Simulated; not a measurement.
# BSbC5: a trial structure relaxed

Aim: relax BSbC5 from this start, TbIn5Rh type (P4/mmm, No. 123), and see where it ends.

Program: an electronic-structure code. Level of theory: DFT PBE, scalar-relativistic, plane waves, PAW. These are calculated values, not measurements.

### Step 1. Starting point

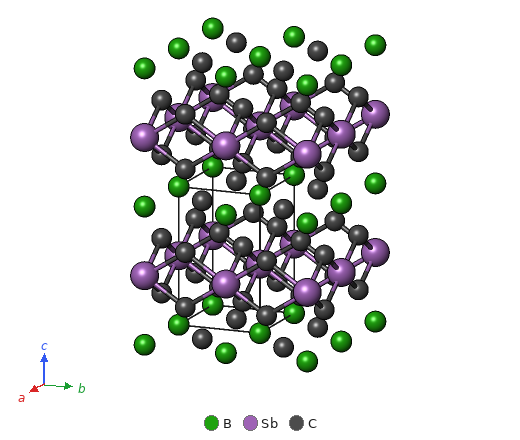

The starting structure, seen slightly off an axis (boron green, antimony purple, carbon dark grey). 2×2×2 cells are drawn. Atoms on the faces are drawn again on the opposite ones.

As a file:

```
B Sb C
1.0
     3.55007    0.00000    0.00000
     0.00000    3.55007    0.00000
     0.00000    0.00000    5.73954
B Sb C
1 1 5
Direct
  0.00000 0.00000 0.00000
  0.00000 0.00000 0.50000
  0.50000 0.50000 0.00000
  0.00000 0.50000 0.30190
  0.50000 0.00000 0.30190
  0.00000 0.50000 0.69810
  0.50000 0.00000 0.69810
```

### Step 2. Probe: one point at the start

The input, input.yaml:

```yaml
crystal:
  lattice:
    - [3.5500687681, 0.0, 0.0]
    - [0.0, 3.5500687681, 0.0]
    - [0.0, 0.0, 5.7395350931]
  atoms:
    - { symbol: B, position: [0.0, 0.0, 0.0] }
    - { symbol: Sb, position: [0.0, 0.0, 0.5] }
    - { symbol: C, position: [0.5, 0.5, 0.0] }
    - { symbol: C, position: [0.0, 0.5, 0.3019] }
    - { symbol: C, position: [0.5, 0.0, 0.3019] }
    - { symbol: C, position: [0.0, 0.5, 0.6981] }
    - { symbol: C, position: [0.5, 0.0, 0.6981] }
basis:
  ecutwfc: 420
kpoints:
  mp_grid: { grid: [6, 6, 4] }
hamiltonian:
  xc: pbe
scf:
  occupations: { method: gaussian, width: 0.1 }
  lower_state_search: "off"
output:
  forces: true
  stress: true
  eigenvalues: true
```

The run is started by

```sh
> dft run input.yaml --threads 1 --pin off --max-ram 2560MiB --backend cpu --events-out ev --progress --plain --runs-dir out
```

What it wrote (excerpt; [...] marks lines left out):

```text
Warning: RAYON_NUM_THREADS=1 ignored (pool sized by the plan → 1); use --threads N
[...]
Pseudopotentials: kind: paw
Pseudopotential: B, paw, valence charge 3, recommended cutoff 420 eV (normal), B.paw
Pseudopotential: Sb, paw, valence charge 15, recommended cutoff 420 eV (normal), Sb.paw
Pseudopotential: C, paw, valence charge 4, recommended cutoff 420 eV (normal), C.paw
Functional definition: PBE
[...]
Crystal: 7 atoms, lattice volume = 72.335 Å³
Basis set: ecut = 420 eV, 1415 PW (Γ), exchange–correlation on 48×48×80 points (8 copies of the dense FFT grid, shifted against one another)
Bands: 26, of which v1, the nominal top of the filled ones, is band 19 counted from 1 (18 counted from 0)
Symmetry: 16 space group operations
[...]
E sigma→0 (E₀):  -7867.217715 eV
Entropy (-TS):   -0.016060 eV (-2.294 meV/atom)
Fermi energy:    9.933234 eV
[...]
--- Forces (eV/Å), atoms counted from 1 ---
  atom   1  B     -0.00000000     0.00000000     0.00000000
  atom   2  Sb    -0.00000000     0.00000000     0.00000000
  atom   3  C      0.00000000     0.00000000     0.00000000
  atom   4  C      0.00000000     0.00000000    -3.53131939
  atom   5  C      0.00000000     0.00000000    -3.53131939
  atom   6  C      0.00000000     0.00000000     3.53131939
  atom   7  C      0.00000000     0.00000000     3.53131939
[...]
--- Stress (GPa, compression-positive) ---
       15.368395       0.000000       0.000000
        0.000000      15.368395       0.000000
        0.000000       0.000000      19.964029
  P = ⅓ Tr σ = 16.9003 GPa (169.003 kbar)
--- Band table (eV; the first three rows and the last of 30) ---
[... band rows left out ...]
[...]
```

Run time: 3.2 s. Hardware: 1 thread of AMD EPYC 7R43 (Zen 3), shared host; peak memory 0.37 GiB.

Read-out: pressure 16.9 GPa, largest force 3.53 eV/Å, gap on this mesh none (metal). With stress or forces this large, a rough relaxation on a coarse mesh goes ahead of the careful one.

### Step 3. A loose first relaxation

input.yaml, as its differences from that of step 2:

```diff
@@ -26 +26,6 @@
   eigenvalues: true
+relax:
+  adjacent_minimum: "off"
+  f_tol: 0.04
+  max_steps: 70
+  cell: { stress_tol: 0.4 }
```

The run is started by

```sh
> dft run input.yaml --threads 1 --pin off --max-ram 2560MiB --backend cpu --events-out ev --progress --plain --runs-dir out
```

What it wrote:

```text
Warning: RAYON_NUM_THREADS=1 ignored (pool sized by the plan → 1); use --threads N
Engine: dft, x86_64-unknown-linux-gnu
[... 5 set-up lines as earlier in the session ...]
  parameter kappa = 0.804
  parameter beta = 0.06672455060314922
  exchange = pbe_x(kappa = kappa, mu = beta*pi^2/3)
  correlation = pbe_c(beta = beta)
Crystal: 7 atoms, lattice volume = 72.335 Å³
Basis set: ecut = 420 eV, 1415 PW (Γ), exchange–correlation on 48×48×80 points (8 copies of the dense FFT grid, shifted against one another)
Bands: 26, of which v1, the nominal top of the filled ones, is band 19 counted from 1 (18 counted from 0)
[... 1 set-up line as earlier in the session ...]
Space group: P4/mmm (ITA 123), of the structure as read, at distance tolerance 4.2e-5 Å
k-points: 30 of 144
Non-local potential: B, projectors of the file, l = 0: 2, l = 1: 2, l = 2: 1
Non-local potential: Sb, projectors of the file, l = 0: 2, l = 1: 2, l = 2: 2, l = 3: 2
Non-local potential: C, projectors of the file, l = 0: 2, l = 1: 2, l = 2: 1
PAW form: soft (Blöchl's): semilocal exchange-correlation on the pseudo side does not see the compensation charge
PAW one-centre angular grid: B, 110 points (default); XC on 64 Gauss nodes
PAW one-centre angular grid: Sb, 590 points (default); XC on 64 Gauss nodes
PAW one-centre angular grid: C, 110 points (default); XC on 64 Gauss nodes
Initial density: superposition of atomic densities (neutral atoms: chi_scale 0, normalization atom), corrected by the library's trained network
Initial wavefunctions: pseudopotential atomic-orbital guess
Functional: x = pbe(κ = 0.804, μ = 0.2195149727645171), c = pbe(β = 0.06672455060314922)
SCF iter   1: F=—  HF=-7867.233725 eV  |F-HF|=—  |Δ(HF+E_count)|=         —  Δρ=6.78e-3  dr2=9.59e-2  ethr=1.77e-3  ⟨swp⟩=4.9  Hψ=3408  notcnv=0
preconditioner: auto → Kerker (q_TF=auto, 2.451 Å⁻¹)  [metal: Δε(μ)=0.074 eV  Ē_g=8.215 eV  σ=0.100 eV  W_gap=0.37  n_scr=16 (ndim 8)  ℏωp=23.1 eV  f_vac=0.000  D(μ)=2.71/eV (n_scr^D=20)]
SCF iter   2: F=—  HF=-7867.227411 eV  |F-HF|=—  |Δ(HF+E_count)|=   6.31e-3  Δρ=3.41e-3  dr2=2.52e-2  ethr=2.52e-4  ⟨swp⟩=1.0  Hψ=1020  notcnv=0
SCF iter   3: F=—  HF=-7867.225634 eV  |F-HF|=—  |Δ(HF+E_count)|=   1.78e-3  Δρ=5.66e-4  dr2=3.48e-4  ethr=6.63e-5  ⟨swp⟩=2.0  Hψ=847  notcnv=0
SCF iter   4: F=—  HF=-7867.225623 eV  |F-HF|=—  |Δ(HF+E_count)|=   1.13e-5  Δρ=1.93e-4  dr2=3.05e-5  ethr=9.16e-7  ⟨swp⟩=2.0  Hψ=1284  notcnv=0
SCF iter   5: F=—  HF=-7867.225744 eV  |F-HF|=—  |Δ(HF+E_count)|=   1.21e-4  Δρ=8.02e-5  dr2=4.89e-6  ethr=8.03e-8  ⟨swp⟩=2.1  Hψ=1250  notcnv=0
SCF iter   6: F=—  HF=-7867.225744 eV  |F-HF|=—  |Δ(HF+E_count)|=   6.90e-7  Δρ=2.03e-5  dr2=5.11e-7  ethr=1.29e-8  ⟨swp⟩=2.0  Hψ=1280  notcnv=0
SCF iter   7: F=-7867.225745 eV  HF=-7867.225745 eV  |F-HF|=6.92e-10  |Δ(HF+E_count)|=   1.33e-7  Δρ=7.92e-6  dr2=4.71e-8  ethr=2.63e-10  ⟨swp⟩=7.5  Hψ=2934  notcnv=0
SCF 1 converged in 7 iterations: F = -7867.225745 eV  dr2 = 4.71e-8
relax step   1: F+E_penalty+E_count = -7867.22574451 eV  Δ(F+E_penalty+E_count) = +0.000e0 eV  max|allowed force component| = 3.531e0 eV/Å  Δτ_max = 0.0000 Å  P = +16.900 GPa  Ω = 72.335 Å³  (7 SCF iters, dr2 threshold 1.00e-7 eV, accepted)
Crystal: 7 atoms, lattice volume = 72.316 Å³
Basis set: ecut = 420 eV, 1431 PW (Γ), exchange–correlation on 48×48×80 points (8 copies of the dense FFT grid, shifted against one another)
Initial density: handed on by an earlier stage of this run
Initial wavefunctions: those handed on with the density
iter 1 solved again at ethr=5.53e-4 eV; its pass at ethr=3.10e-3 eV (dr2=2.10e-1 eV) is discarded
SCF iter   1: F=—  HF=-7869.585115 eV  |F-HF|=—  |Δ(HF+E_count)|=         —  Δρ=1.47e-2  dr2=2.11e-1  ethr=5.53e-4  ⟨swp⟩=1.0  Hψ=5071  notcnv=0
preconditioner: auto → Kerker (q_TF=auto, 2.451 Å⁻¹)  [metal: Δε(μ)=0.035 eV  Ē_g=8.262 eV  σ=0.100 eV  W_gap=0.20  n_scr=16 (ndim 8)  ℏωp=23.1 eV  f_vac=0.000  D(μ)=2.75/eV (n_scr^D=20)]
SCF iter   2: F=—  HF=-7869.572732 eV  |F-HF|=—  |Δ(HF+E_count)|=   1.24e-2  Δρ=8.43e-3  dr2=6.59e-2  ethr=5.53e-4  ⟨swp⟩=1.0  Hψ=781  notcnv=0
SCF iter   3: F=—  HF=-7869.566781 eV  |F-HF|=—  |Δ(HF+E_count)|=   5.95e-3  Δρ=1.11e-3  dr2=9.29e-4  ethr=1.73e-4  ⟨swp⟩=2.0  Hψ=949  notcnv=0  defer=1
SCF iter   4: F=—  HF=-7869.566717 eV  |F-HF|=—  |Δ(HF+E_count)|=   6.30e-5  Δρ=1.87e-4  dr2=2.70e-5  ethr=2.44e-6  ⟨swp⟩=2.1  Hψ=1124  notcnv=0  defer=1
SCF iter   5: F=—  HF=-7869.566796 eV  |F-HF|=—  |Δ(HF+E_count)|=   7.83e-5  Δρ=4.53e-5  dr2=3.10e-6  ethr=7.11e-8  ⟨swp⟩=2.5  Hψ=1250  notcnv=0  defer=1
SCF iter   6: F=-7869.566796 eV  HF=-7869.566796 eV  |F-HF|=5.79e-8  |Δ(HF+E_count)|=   3.52e-7  Δρ=1.69e-5  dr2=3.21e-7  ethr=1.84e-9  ⟨swp⟩=5.8  Hψ=3296  notcnv=0
the search or the solves at the SCF's close seem to have found levels that the self-consistency loop had missed (the run counts 2). By its estimate they hold under 1e-12 electrons; where the run keeps them, the occupations were computed again with them
SCF 2 converged in 6 iterations: F = -7869.566796 eV  dr2 = 3.21e-7
relax step   2: F+E_penalty+E_count = -7869.56679614 eV  Δ(F+E_penalty+E_count) = -2.341e0 eV  max|allowed force component| = 2.597e0 eV/Å  Δτ_max = 0.1965 Å  P = +1.456 GPa  Ω = 72.316 Å³  energy of the carried Pulay correction = +4.031e-5 eV  (6 SCF iters, dr2 threshold 7.00e-7 eV, accepted)
Crystal: 7 atoms, lattice volume = 69.033 Å³
Basis set: ecut = 420 eV, 1327 PW (Γ), exchange–correlation on 48×48×80 points (8 copies of the dense FFT grid, shifted against one another)
iter 1 solved again at ethr=4.29e-4 eV; its pass at ethr=3.10e-3 eV (dr2=1.63e-1 eV) is discarded
SCF iter   1: F=—  HF=-7871.393921 eV  |F-HF|=—  |Δ(HF+E_count)|=         —  Δρ=1.36e-2  dr2=1.66e-1  ethr=4.29e-4  ⟨swp⟩=1.1  Hψ=4931  notcnv=0
preconditioner: auto → Kerker (q_TF=auto, 2.470 Å⁻¹)  [metal: Δε(μ)=0.022 eV  Ē_g=8.741 eV  σ=0.100 eV  W_gap=0.12  n_scr=16 (ndim 8)  ℏωp=23.6 eV  f_vac=0.000  D(μ)=3.86/eV (n_scr^D=36)]
SCF iter   2: F=—  HF=-7871.382597 eV  |F-HF|=—  |Δ(HF+E_count)|=   1.13e-2  Δρ=7.98e-3  dr2=6.51e-2  ethr=4.29e-4  ⟨swp⟩=1.0  Hψ=780  notcnv=0
SCF iter   3: F=—  HF=-7871.374053 eV  |F-HF|=—  |Δ(HF+E_count)|=   8.54e-3  Δρ=8.92e-4  dr2=9.18e-4  ethr=1.71e-4  ⟨swp⟩=2.0  Hψ=1004  notcnv=0
SCF iter   4: F=—  HF=-7871.373967 eV  |F-HF|=—  |Δ(HF+E_count)|=   8.56e-5  Δρ=2.44e-4  dr2=8.11e-5  ethr=2.42e-6  ⟨swp⟩=2.1  Hψ=1078  notcnv=0
SCF iter   5: F=—  HF=-7871.374070 eV  |F-HF|=—  |Δ(HF+E_count)|=   1.03e-4  Δρ=9.04e-5  dr2=1.08e-5  ethr=2.13e-7  ⟨swp⟩=2.4  Hψ=1150  notcnv=0
SCF iter   6: F=-7871.374075 eV  HF=-7871.374075 eV  |F-HF|=5.62e-7  |Δ(HF+E_count)|=   4.43e-6  Δρ=2.64e-5  dr2=6.24e-7  ethr=1.84e-9  ⟨swp⟩=4.3  Hψ=3843  notcnv=0
the search or the solves at the SCF's close seem to have found levels that the self-consistency loop had missed (the run counts 2). By its estimate they hold under 1e-12 electrons; where the run keeps them, the occupations were computed again with them
SCF 3 converged in 6 iterations: F = -7871.374075 eV  dr2 = 6.24e-7
relax step   3: F+E_penalty+E_count = -7871.37407523 eV  Δ(F+E_penalty+E_count) = -1.807e0 eV  max|allowed force component| = 2.148e0 eV/Å  Δτ_max = 0.1902 Å  P = -2.716 GPa  Ω = 69.033 Å³  energy of the carried Pulay correction = +7.056e-3 eV  (6 SCF iters, dr2 threshold 7.00e-7 eV, accepted)
[... from here on, the SCF cycles and remarks between the steps are left out ...]
relax step   4: F+E_penalty+E_count = -7873.00749609 eV  Δ(F+E_penalty+E_count) = -1.633e0 eV  max|allowed force component| = 2.441e0 eV/Å  Δτ_max = 0.1977 Å  P = +1.209 GPa  Ω = 65.228 Å³  energy of the carried Pulay correction = +1.561e-2 eV  (7 SCF iters, dr2 threshold 7.00e-7 eV, accepted)
relax step   5: F+E_penalty+E_count = -7875.52067244 eV  Δ(F+E_penalty+E_count) = -2.513e0 eV  max|allowed force component| = 4.033e0 eV/Å  Δτ_max = 0.1986 Å  P = +7.974 GPa  Ω = 62.710 Å³  energy of the carried Pulay correction = +2.153e-2 eV  (8 SCF iters, dr2 threshold 7.00e-7 eV, accepted)
relax step   6: F+E_penalty+E_count = -7877.62525086 eV  Δ(F+E_penalty+E_count) = -2.105e0 eV  max|allowed force component| = 2.660e0 eV/Å  Δτ_max = 0.1949 Å  P = +25.481 GPa  Ω = 61.850 Å³  energy of the carried Pulay correction = +2.361e-2 eV  (7 SCF iters, dr2 threshold 7.00e-7 eV, accepted)
relax step   7: F+E_penalty+E_count = -7878.03245252 eV  Δ(F+E_penalty+E_count) = -4.072e-1 eV  max|allowed force component| = 2.099e0 eV/Å  Δτ_max = 0.0713 Å  P = -4.526 GPa  Ω = 68.828 Å³  energy of the carried Pulay correction = +7.504e-3 eV  (7 SCF iters, dr2 threshold 7.00e-7 eV, accepted)
relax step   8: F+E_penalty+E_count = -7878.20679278 eV  Δ(F+E_penalty+E_count) = -1.743e-1 eV  max|allowed force component| = 2.295e-1 eV/Å  Δτ_max = 0.0491 Å  P = +0.059 GPa  Ω = 68.937 Å³  energy of the carried Pulay correction = +7.266e-3 eV  (7 SCF iters, dr2 threshold 7.00e-7 eV, accepted)
relax step   9: F+E_penalty+E_count = -7878.20900788 eV  Δ(F+E_penalty+E_count) = -2.215e-3 eV  max|allowed force component| = 4.947e-2 eV/Å  Δτ_max = 0.0029 Å  P = +0.104 GPa  Ω = 68.660 Å³  energy of the carried Pulay correction = +7.873e-3 eV  (5 SCF iters, dr2 threshold 7.00e-7 eV, accepted)
relax step  10: F+E_penalty+E_count = -7878.20920308 eV  Δ(F+E_penalty+E_count) = -1.952e-4 eV  max|allowed force component| = 3.003e-2 eV/Å  Δτ_max = 0.0009 Å  P = -0.156 GPa  Ω = 68.792 Å³  energy of the carried Pulay correction = +7.584e-3 eV  (4 SCF iters, dr2 threshold 7.00e-7 eV, accepted)
Basis set: ecut = 420 eV, 1345 PW (Γ), exchange–correlation on 50×50×72 points (8 copies of the dense FFT grid, shifted against one another)
Initial wavefunctions: pseudopotential atomic-orbital guess (no wavefunctions were taken with the density)
iter 1 solved again at ethr=1.05e-7 eV; its pass at ethr=3.10e-3 eV (dr2=3.98e-5 eV) is discarded
SCF iter   1: F=—  HF=-7878.206610 eV  |F-HF|=—  |Δ(HF+E_count)|=         —  Δρ=2.63e-4  dr2=5.00e-6  ethr=1.05e-7  ⟨swp⟩=3.0  Hψ=5510  notcnv=0
preconditioner: auto → Resta (q_TF=auto, 2.471 Å⁻¹)  ε∞=6.0  [insulator: Δε(μ)=0.260 eV  Ē_g=10.646 eV  σ=0.100 eV  W_gap=0.92  n_scr=20 (ndim 8)  ℏωp=23.7 eV  f_vac=0.020  D(μ)=0.29/eV (n_scr^D=0)  ε∞_Penn≈6.0]
SCF iter   2: F=—  HF=-7878.206650 eV  |F-HF|=—  |Δ(HF+E_count)|=   3.97e-5  Δρ=1.40e-4  dr2=1.39e-6  ethr=1.32e-8  ⟨swp⟩=2.5  Hψ=1144  notcnv=0
SCF iter   3: F=—  HF=-7878.206660 eV  |F-HF|=—  |Δ(HF+E_count)|=   1.01e-5  Δρ=4.61e-6  dr2=7.65e-9  ethr=3.66e-9  ⟨swp⟩=2.0  Hψ=1194  notcnv=0
SCF iter   4: F=-7878.206660 eV  HF=-7878.206660 eV  |F-HF|=1.73e-9  |Δ(HF+E_count)|=   8.14e-9  Δρ=1.57e-6  dr2=1.67e-9  ethr=1.18e-11  ⟨swp⟩=5.4  Hψ=2957  notcnv=0
SCF 11 converged in 4 iterations: F = -7878.206660 eV  dr2 = 1.67e-9
relax step  11: F+E_penalty+E_count = -7878.20665979 eV  Δ(F+E_penalty+E_count) = +2.543e-3 eV  max|allowed force component| = 3.073e-2 eV/Å  Δτ_max = 0.0000 Å  P = -0.238 GPa  Ω = 68.792 Å³  stress off target by 3.69e-1 GPa  SCF on the basis re-selected at this cell (its energy is not comparable with the rows above)  (4 SCF iters)
basis re-selected at this cell: Δ(F+E_penalty+E_count) = +2.543e-3 eV, ΔP = -0.083 GPa vs the last step (what re-selecting the basis moved, of the pressure what is left beyond the Pulay correction that the steps carried, after the strain that the cell walked since its last selection, with what the two solves' SCF thresholds leave and, on support functions, any second-order correction that the steps lacked; it is no measure of the basis error at this ecutwfc). The dense FFT grid was sized anew with the basis: this SCF ran on 25×25×36 points, the steps before it on 24×24×40, so part of this shift can come from that change (see relax.cell in the input reference). This SCF's stress stands 3.69e-1 GPa from its target on what of the cell is left free (relax.cell.stress_tol is 4.00e-1 GPa) and its largest allowed force component is 3.07e-2 eV/Å (relax.f_tol is 4.00e-2 eV/Å): within both
SCF converged after 4 iterations
Free energy (F): -7878.206660 eV
Harris-Foulkes:  -7878.206660 eV  (|F-HF|=1.73e-9)
Internal energy: -7878.205196 eV  (E = F + TS)
E sigma→0 (E₀):  -7878.205928 eV
Entropy (-TS):   -0.001464 eV (-0.209 meV/atom)
Fermi energy:    11.588027 eV
--- Per-component energies (eV) ---
  E_band       = -87.026460
  E_kinetic    = 679.173478
  E_local      = -1904.852621  (includes V_loc(G=0)·N_el)
  E_nonlocal   = 509.146386
  E_hartree    = 788.204467
  E_xc         = -407.079007
  E_vxc        = -427.262232  (∫ρ·V_xc dr)
  E_paw        = -5142.620641  (= ΣΔE_a)
  E_vpaw       = -519.641151  (= ΣTr[D̂ρ^β])
  E_aug_tail   = 0.000021  (compensation charges beyond the density's cutoff)
  E_ewald      = -2400.177279
  E_smearing   = -0.001464  (= −TS)
  E_closure    = -0.000000  (closes the sum)
  Σ components = -7878.206660   (vs F -7878.206660, Δ=0.00e0)
--- Forces (eV/Å), atoms counted from 1 ---
  atom   1  B      0.00000000     0.00000000     0.00000000
  atom   2  Sb    -0.00000000     0.00000000     0.00000000
  atom   3  C     -0.00000000    -0.00000000    -0.00000000
  atom   4  C     -0.00000000     0.00000000    -0.03072855
  atom   5  C     -0.00000000     0.00000000    -0.03072855
  atom   6  C      0.00000000     0.00000000     0.03072855
  atom   7  C      0.00000000     0.00000000     0.03072855
  max |Σ_I F_I| component: 2.78e-17 eV/Å
--- Stress (GPa, compression-positive) ---
       -0.172988       0.000000       0.000000
        0.000000      -0.172988       0.000000
        0.000000       0.000000      -0.369021
  P = ⅓ Tr σ = -0.2383 GPa (-2.383 kbar)
--- Band table (eV; the first three rows and the last of 30) ---
  k-point 0: bands = ["-18.7771", "-18.7341", "-18.7278", "-18.7278", "-18.7113", "-8.7319", "-2.8594", "-0.2633", "-0.2183", "1.2437", "1.2437", "4.3331", "6.6062", "6.9882", "6.9882", "8.7114", "9.7705", "9.9950", "10.2642", "10.2642", "11.9964", "12.5047", "12.5047", "14.4834", "15.3764", "15.3764"]
  k-point 1: bands = ["-18.7766", "-18.7341", "-18.7280", "-18.7280", "-18.7113", "-8.6997", "-2.8576", "-1.7358", "1.2841", "1.2841", "1.9500", "4.3603", "6.4297", "7.0186", "7.0186", "7.6571", "9.0259", "9.4339", "9.4339", "10.8434", "11.9963", "13.7896", "13.7896", "14.5986", "15.3957", "15.3957"]
  k-point 2: bands = ["-18.7761", "-18.7341", "-18.7282", "-18.7282", "-18.7113", "-8.6663", "-2.8558", "-2.2746", "1.3257", "1.3257", "3.7982", "4.9218", "5.1559", "6.2845", "7.0569", "7.0569", "8.8955", "8.8955", "9.3192", "10.9863", "11.8992", "14.6620", "14.6620", "14.8247", "15.8233", "15.8233"]
  k-point 29: bands = ["-18.7604", "-18.7395", "-18.7395", "-18.7277", "-18.6844", "-5.7095", "-5.7095", "-2.6312", "-1.1652", "1.1997", "2.8787", "2.8787", "5.7641", "7.6858", "7.6858", "9.0127", "10.2083", "10.5891", "11.7750", "11.7750", "12.4362", "13.0784", "13.0784", "14.9081", "15.8435", "16.0963"]
--- Relaxed structure (10 steps of the walk, 10 accepted, 1 SCFs on fresh bases) ---
  F+E_penalty+E_count = -7878.20665979 eV   max|allowed force component| = 3.073e-2 eV/Å   (the final SCF, on the basis selected at the relaxed cell)
  cell:  # Å, volume = 68.7918 Å³
    - [3.6243277489995824, -4.1023607125134515e-35, 0.0]
    - [-4.1023607125134515e-35, 3.6243277489995824, 0.0]
    - [0.0, 0.0, 5.236989972412815]
  atoms:
    - { symbol: B, position: [-5.876128032411543e-35, -3.694906884883197e-35, 1.3816736604924342e-18] }
    - { symbol: Sb, position: [1.8621361940939409e-34, 1.7089511974736293e-35, 0.5] }
    - { symbol: C, position: [0.49999999999999994, 0.49999999999999994, 1.3816736604924342e-18] }
    - { symbol: C, position: [1.582407069830764e-34, 0.49999999999999994, 0.13604006064184754] }
    - { symbol: C, position: [0.49999999999999994, 1.369885592306142e-35, 0.13604006064184754] }
    - { symbol: C, position: [1.6417435507350742e-34, 0.49999999999999994, 0.8639599393581527] }
    - { symbol: C, position: [0.49999999999999994, 1.7089511974736293e-35, 0.8639599393581527] }
```

It took 42 s on 1 thread of AMD EPYC 7R43 (Zen 3), shared host; peak memory 0.41 GiB.

Relaxation path:

| step | E - E(step 1) (eV/cell) | largest force component (eV/Å) | pressure (GPa) | volume (Å³) |
| --- | --- | --- | --- | --- |
| 1 | 0.0000 | 3.5313 | 16.90 | 72.34 |
| 2 | -2.3411 | 2.5967 | 1.46 | 72.32 |
| 3 | -4.1483 | 2.1482 | -2.72 | 69.03 |
| 4 | -5.7818 | 2.4405 | 1.21 | 65.23 |
| 5 | -8.2949 | 4.0334 | 7.97 | 62.71 |
| 6 | -10.3995 | 2.6603 | 25.48 | 61.85 |
| 7 | -10.8067 | 2.0994 | -4.53 | 68.83 |
| 8 | -10.9810 | 0.2295 | 0.06 | 68.94 |
| 9 | -10.9833 | 0.0495 | 0.10 | 68.66 |
| 10 | -10.9835 | 0.0300 | -0.16 | 68.79 |
| 11 | -10.9809 | 0.0307 | -0.24 | 68.79 |

Step 1 is the start. Step 11 repeats the geometry before it on a plane-wave basis chosen anew for that cell, so its energy need not be comparable with the rows above.

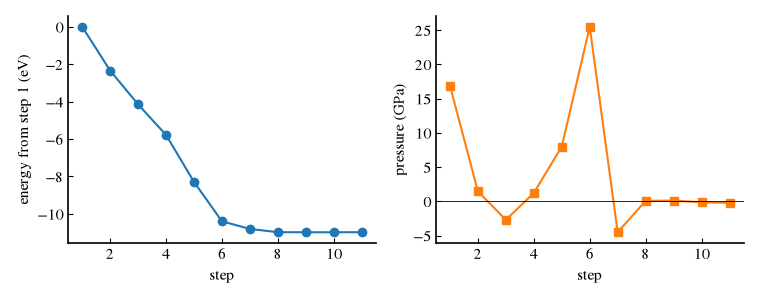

Energy and pressure along the relaxation.

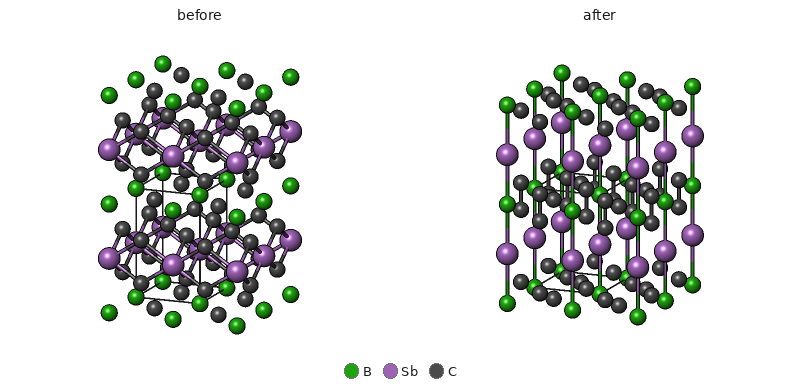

Before and after, at one scale.

|  | before | after | change |
| --- | --- | --- | --- |
| a (Å) | 3.550 | 3.624 | +2.1 % |
| b (Å) | 3.550 | 3.624 | +2.1 % |
| c (Å) | 5.740 | 5.237 | -8.8 % |
| volume (Å³/atom) | 10.33 | 9.83 | -4.9 % |
| shortest distance (Å) | 2.108 | 1.425 | -32.4 % |
| space group (0.01 Å) | P4/mmm | P4/mmm | same |

Forces and stress were held to the start's 16 operations: a distortion of lower symmetry was not tested.

(Part 1 of 2 ends here.)
